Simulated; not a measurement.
# States layer by layer in Mg/Rh(110)

The density of states of Mg/Rh(110), projected onto the atoms of each layer (LDA, 4 × 6 k-points in the plane). Symbols along the top name the layers, the dashed line is the Fermi level. The brightest or darkest 1 % of values share one colour.

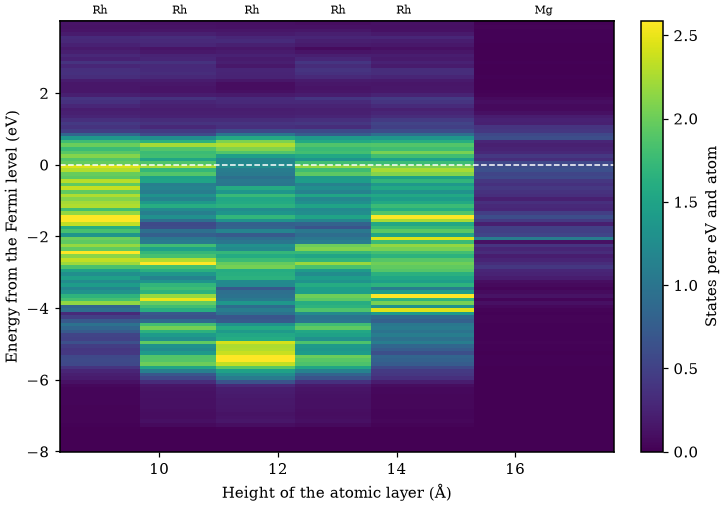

The filled Mg states in this window gather around −1.7 eV: 46 % of them lie within 0.75 eV of it. Within 1 eV of the Fermi level the Rh layer at 9.0 Å has the most states, 1.88 per eV and atom, and the Mg layer at 16.5 Å (one atom a cell, where full layers have four) the fewest, 0.42. There is one Mg atom to 40.8 Å² of surface. Mg sits on the upper face alone, on top of metal atoms; whether it would rather sit elsewhere isn't told here. The lower face is bare.

Unless a measurement is named, the values are calculated.

The run (relaxation of atoms and DOS, LDA, MgRh20, 21 atoms, k-mesh 4×6×1, cutoff 420 eV) took 13 min on 4 threads of Arm Neoverse V1, shared host.
